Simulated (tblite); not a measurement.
**Molecular dynamics, with input and output: MgSi₂H₆**

System: MgSi₂H₆.
Method: GFN2-xTB Langevin dynamics, gas phase (tblite 0.8.0).

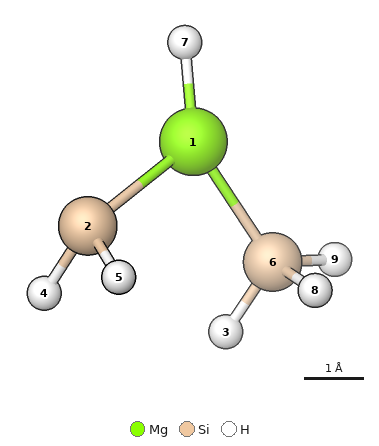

Fig. 1: The starting structure (ball-and-stick view, seen at a tilt; atoms are numbered from 1 in the order of the input). Sticks mark near contacts. Bond lengths as drawn: H–Mg 1.69 Å, H–Si 1.48 to 1.50 Å and Mg–Si 2.51 to 2.66 Å.

## Input
```
{"job": {"kind": "md", "xc": "GFN2-xTB", "basis": "xTB", "temperature": 200.0, "steps": 2000}, "charge": 0, "multiplicity": 1, "parts": [{"atoms": "0-0", "charge": 2, "multiplicity": 1}, {"atoms": "1-4", "charge": -1, "multiplicity": 1}, {"atoms": "5-8", "charge": -1, "multiplicity": 1}]}
Mg     0.545360     1.599476    -0.367105
Si     0.717162     0.163145     1.866475
H      3.767755     0.497290    -0.269149
H      1.477442    -1.129985     1.921153
H      1.524944     0.752548     2.985039
Si     3.039084     1.753252    -0.562502
H     -0.985284     2.080778    -0.905648
H      3.581178     2.689641     0.455347
H      3.673145     2.209661    -1.817326
```

The first line tells a small driver script what to run in tblite; the rest is the geometry in Å.

Run on 1 CPU thread, shared host.

Launch command:
```bash
OMP_NUM_THREADS=1 python <driver script> task.json out
```

## The program's output
```
t/fs     T/K      E/eV
    0.0   176.4   -190.51860
   75.0   197.3   -190.36949
  150.0   209.6   -190.31018
  225.0   207.9   -190.29938
  300.0   133.3   -190.29226
  375.0   163.8   -190.42519
  450.0   147.5   -190.42617
  525.0   187.4   -190.42361
  600.0   220.1   -190.37202
  675.0   261.1   -190.39052
  750.0   158.0   -190.33982
  825.0   128.2   -190.34012
  900.0   126.6   -190.42171
  975.0   246.9   -190.45455
```

## Trajectory as extended XYZ (Å, eV, eV/Å), 14 frames, from step=0 to step=1950
```
9
Properties=species:S:1:pos:R:3:forces:R:3 step=0 time_fs=0.0 energy=-190.51860 temperature=176.4
Mg   -1.3814    0.4199   -0.7345   -0.0020  -0.0100  -0.0100
Si   -1.2096   -1.0164    1.4991    0.0030  -0.0010   0.0050
H     1.8410   -0.6822   -0.6365    0.0060  -0.0020   0.0000
H    -0.4493   -2.3095    1.5538    0.0000   0.0040  -0.0020
H    -0.4018   -0.4270    2.6177   -0.0050   0.0000   0.0100
Si    1.1123    0.5737   -0.9299   -0.0070   0.0060   0.0010
H    -2.9120    0.9012   -1.2730   -0.0020   0.0040   0.0000
H     1.6544    1.5101    0.0880    0.0090  -0.0090  -0.0030
H     1.7464    1.0301   -2.1847   -0.0010   0.0070   0.0000
9
Properties=species:S:1:pos:R:3:forces:R:3 step=150 time_fs=75.0 energy=-190.36949 temperature=197.3
Mg   -1.2934    0.4294   -0.6065   -0.1060   0.1560  -0.1210
Si   -1.2221   -0.8205    1.8070    0.0110   0.2260   0.3240
H     2.1779   -0.2557   -0.7728    0.1840  -0.2130   0.1660
H    -1.2772   -2.0977    2.5630    0.0150  -0.3190   0.0450
H    -0.3974   -0.2180    2.9307   -0.0850   0.0220  -0.2100
Si    1.1340    0.7029   -1.1297   -0.2380  -0.0050  -1.1950
H    -2.8543    1.2165   -0.8348    0.1800  -0.1130   0.0270
H     1.5299    1.9296   -0.4204    0.1760   0.2420   0.0400
H     1.4718    0.9246   -2.6404   -0.1360   0.0040   0.9240
9
Properties=species:S:1:pos:R:3:forces:R:3 step=300 time_fs=150.0 energy=-190.31018 temperature=209.6
Mg   -1.3671    0.7372   -0.4683    0.4280  -0.1460  -0.0760
Si   -1.0259   -0.5593    2.1882   -0.2570   0.4200  -0.4050
H     1.6644   -0.4898   -0.7766    0.0860  -0.3640   0.2740
H    -0.5155   -1.8201    2.7787    0.1180  -0.0730   0.1650
H    -0.7092    0.2979    3.3864    0.0640  -0.1840  -0.0310
Si    1.0654    0.7562   -1.2796   -0.7350   0.1830   1.6270
H    -2.9412    0.9932   -1.0035   -0.1280   0.0020   0.0980
H     1.8722    1.7459   -0.4874   -0.0640  -0.0680  -0.2090
H     1.6642    0.7190   -2.5515    0.4880   0.2310  -1.4420
9
Properties=species:S:1:pos:R:3:forces:R:3 step=450 time_fs=225.0 energy=-190.29938 temperature=207.9
Mg   -1.1893    0.9108    0.0193   -0.4210   0.3290  -0.4070
Si   -0.9457   -0.4044    2.1993   -1.1960   0.0180  -0.9880
H     1.7776   -0.3428   -1.0763    0.0490   0.0570   0.1240
H    -0.8868   -1.8843    2.1242    0.0650  -0.2860   0.0040
H    -0.0192   -0.3175    3.2577    1.2310   0.0500   1.3240
Si    0.9524    0.8776   -1.2650    0.1400  -0.0330  -0.9060
H    -2.7987    1.5868   -0.2687    0.1830  -0.0750   0.0320
H     1.8490    2.0082   -0.8603   -0.0450  -0.1990  -0.1460
H     0.9338    0.8890   -2.8291   -0.0060   0.1400   0.9640
9
Properties=species:S:1:pos:R:3:forces:R:3 step=600 time_fs=300.0 energy=-190.29226 temperature=133.3
Mg   -1.2792    1.2711   -0.0506   -0.2040  -0.1800   0.4700
Si   -0.6934   -0.3660    2.4666    1.0800  -0.3360   0.0400
H     1.6135   -0.0788   -0.8259    0.0260   0.2040  -0.0480
H    -0.9826   -1.8526    2.6006   -0.0150   0.2770  -0.0270
H     0.8140   -0.6428    3.0032   -1.0390   0.2270  -0.3060
Si    0.8627    1.1576   -1.2013    0.0060  -0.0950  -0.1070
H    -2.9857    1.2467    0.0746   -0.0380   0.0340  -0.0410
H     1.7937    2.2951   -1.1374    0.1590  -0.0380   0.1100
H     0.6807    1.0135   -2.6600    0.0250  -0.0920  -0.0910
9
Properties=species:S:1:pos:R:3:forces:R:3 step=750 time_fs=375.0 energy=-190.42519 temperature=163.8
Mg   -1.3867    1.0680    0.1985    0.3520   0.0470  -0.1730
Si   -0.5443   -0.1687    2.5829   -0.1070  -0.2560   0.0130
H     1.9181    0.2979   -1.0202   -0.0340  -0.1930  -0.0370
H    -0.6100   -1.6602    2.8910   -0.0260   0.2300  -0.1370
H     0.6551   -0.0443    3.4646    0.0710   0.0970   0.0130
Si    0.8365    1.2967   -1.1510   -0.2910   0.0190   0.2460
H    -2.9899    1.6777    0.1882    0.0740  -0.0670   0.0530
H     1.5761    2.4738   -0.6223   -0.0730   0.1300  -0.0230
H     0.7711    1.5420   -2.6108    0.0350  -0.0080   0.0460
9
Properties=species:S:1:pos:R:3:forces:R:3 step=900 time_fs=450.0 energy=-190.42617 temperature=147.5
Mg   -1.4899    0.8958    0.2863   -0.2680   0.1050  -0.0920
Si   -0.5591   -0.0877    2.6073   -0.1260   0.2090  -0.1150
H     1.5399    0.0081   -0.4164   -0.1410   0.2530  -0.2970
H     0.0315   -1.3831    3.0295    0.1160  -0.2120   0.0420
H     0.6244    0.6856    3.0955    0.0260   0.0250   0.0610
Si    0.6681    1.1454   -0.9183    0.2280  -0.5950  -0.1660
H    -3.1166    1.4922    0.2624    0.0770  -0.0540   0.0530
H     1.3385    2.2619   -0.2259    0.1370   0.2500  -0.1020
H     0.9806    1.2412   -2.3961   -0.0480   0.0200   0.6160
9
Properties=species:S:1:pos:R:3:forces:R:3 step=1050 time_fs=525.0 energy=-190.42361 temperature=187.4
Mg   -1.5926    0.8291    0.2457   -0.0250   0.1090  -0.0200
Si   -0.4283   -0.0239    2.4571    0.0430  -0.1270  -0.0900
H     1.5271   -0.2894   -0.1307    0.0900   0.3220  -0.2030
H     0.7171   -0.9888    2.2352   -0.1940   0.1500   0.1540
H     0.4564    1.0454    3.0331    0.0280  -0.0200  -0.0020
Si    0.7474    0.8254   -0.7470   -0.0750   0.1810   0.1400
H    -3.2566    1.3806    0.1912    0.2380  -0.1020   0.0380
H     1.4939    2.1281   -0.5279   -0.1330  -0.5070   0.0170
H     0.9084    0.5822   -2.1944    0.0290  -0.0060  -0.0330
9
Properties=species:S:1:pos:R:3:forces:R:3 step=1200 time_fs=600.0 energy=-190.37202 temperature=220.1
Mg   -1.4795    0.8860    0.3761    0.4150  -0.2290  -0.0640
Si   -0.3037   -0.0893    2.5208   -0.0170   0.3920   0.0200
H     1.8174   -0.2951   -0.0291    0.3030  -0.2230   0.2070
H     0.5213   -1.3394    2.5408    0.1000   0.1910   0.0380
H     0.7973    0.9260    2.8718   -0.2170  -0.4850  -0.0570
Si    0.8238    0.5330   -0.6944   -0.6990  -0.6540  -0.5210
H    -2.9587    1.4526   -0.0441   -0.1970   0.0810   0.0530
H     1.5137    1.7701   -0.9047    0.4840   0.9140   0.0140
H     0.9129   -0.0130   -2.0991   -0.1730   0.0130   0.3090
9
Properties=species:S:1:pos:R:3:forces:R:3 step=1350 time_fs=675.0 energy=-190.39052 temperature=261.1
Mg   -1.1793    0.8836    0.4802   -0.1380   0.0100   0.1300
Si   -0.2464   -0.0028    2.8130   -0.0270  -0.5690   0.2650
H     1.7152   -0.6920   -0.3114   -0.2150   0.1470  -0.3160
H    -0.0684   -1.4881    3.1724   -0.2220   0.2700  -0.2040
H     1.0877    0.2135    3.4182    0.3110   0.2680   0.0810
Si    0.7862    0.3536   -0.8634    0.5770   0.2500  -0.7070
H    -2.6959    1.5173    0.6021   -0.2500   0.1110  -0.0120
H     1.7093    1.5336   -1.0450   -0.1410  -0.2050   0.2670
H     0.5406    0.1279   -2.3408    0.1030  -0.2830   0.4960
9
Properties=species:S:1:pos:R:3:forces:R:3 step=1500 time_fs=750.0 energy=-190.33982 temperature=158.0
Mg   -1.0610    0.7825    0.7058   -0.0500   0.2340  -0.0600
Si   -0.0680    0.0477    3.1127    0.5800   0.9070   0.2980
H     1.1123   -1.0599   -0.7358    0.2380  -0.8710  -0.0820
H     0.0797   -1.3852    3.1829   -0.0820  -1.1350  -0.0430
H     1.2430    0.1461    3.9426   -0.4510   0.1820  -0.2980
Si    0.8165    0.3268   -0.9735   -0.3920   0.9970   0.3550
H    -2.7746    1.2178    0.9055    0.2350  -0.1090  -0.0650
H     2.1607    0.9727   -0.9780   -0.2400  -0.0680  -0.0080
H     0.2968    0.4741   -2.3464    0.1630  -0.1360  -0.0980
9
Properties=species:S:1:pos:R:3:forces:R:3 step=1650 time_fs=825.0 energy=-190.34012 temperature=128.2
Mg   -1.0517    0.8838    0.6853    0.0330  -0.0760  -0.2700
Si   -0.2302   -0.0467    3.0496   -0.7060  -1.1720  -0.4680
H     1.4852   -1.0047   -1.0489   -0.1900   0.3820  -0.0340
H    -0.0374   -1.6330    3.2185   -0.0160   1.0400  -0.0200
H     0.8944    0.2956    3.8878    0.7810   0.0790   0.5120
Si    0.8083    0.3399   -0.9748   -0.0460  -0.1880   0.2630
H    -2.3792    1.9272    0.7395   -0.0670   0.0470   0.0220
H     1.8551    1.1884   -0.3203    0.1170  -0.0190  -0.1540
H     0.7460    0.8309   -2.3756    0.0940  -0.0930   0.1490
9
Properties=species:S:1:pos:R:3:forces:R:3 step=1800 time_fs=900.0 energy=-190.42171 temperature=126.6
Mg   -0.9787    1.0851    0.5283   -0.5900   0.2700   0.4180
Si   -0.2722   -0.2604    2.8068    0.0960  -0.2330  -0.0990
H     1.1541   -1.1220   -0.9439   -0.2520  -0.4110   0.1400
H     0.0053   -1.7576    2.8428   -0.0380   0.2880   0.0130
H     1.0781    0.0618    3.3875   -0.0420  -0.0320   0.0010
Si    0.8555    0.3117   -0.8477    0.8320  -0.1630  -0.5380
H    -2.4205    2.0980    0.7221    0.2460  -0.1590  -0.0490
H     2.2530    0.6901   -0.4599   -0.2510   0.2710   0.0030
H     0.8048    0.5933   -2.3075   -0.0010   0.1690   0.1100
9
Properties=species:S:1:pos:R:3:forces:R:3 step=1950 time_fs=975.0 energy=-190.45455 temperature=246.9
Mg   -0.9138    1.1244    0.6184    0.1820  -0.0970  -0.1060
Si   -0.1382   -0.4994    2.5020    0.6290  -0.0330   0.3520
H     0.8005   -1.0645   -1.4651   -0.0700   0.0620   0.0950
H    -0.4116   -1.9207    2.1212    0.0970  -0.0970  -0.0070
H     1.3352   -0.7716    2.9208   -0.6260  -0.0030  -0.2200
Si    0.9499    0.3222   -0.9420   -0.2820  -0.1520   0.1700
H    -2.3610    1.8692    1.0041   -0.0800   0.0890  -0.0940
H     2.3476    0.3139   -0.4755    0.0620   0.0640   0.0740
H     0.9919    1.1083   -2.1752    0.0880   0.1650  -0.2640
```

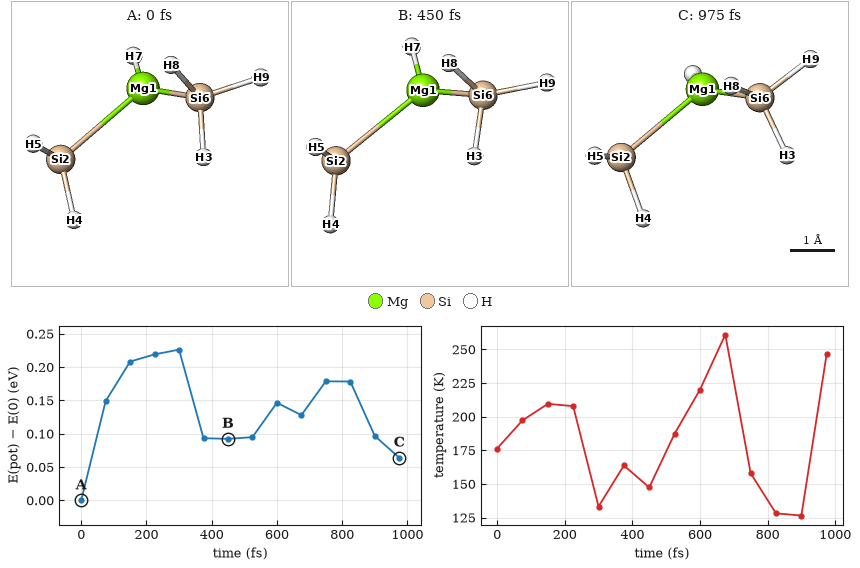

Fig. 2: Frames of the molecular dynamics (ball-and-stick, seen at a tilt) above the curves, on which the letters mark them. The trajectory kept here has 14 frames over 975 fs. The temperature starts at 176 K, ranges from 127 to 261 K and averages 190 K over the second half. The potential energy ends 0.064 eV above its first value. After an unweighted best fit of the last frame on the first, the root-mean-square displacement is 0.33 Å.

## Key numbers

| quantity | value |
| --- | --- |
| outcome | finished |
| mean temperature over the second half | 190 K |
| trajectory | 14 frames kept, 975 fs |
| wall time | 7.6 s |
| peak memory | 0.18 GiB |

Hardware used: one thread of Arm Neoverse V2. The machine was shared with other jobs.
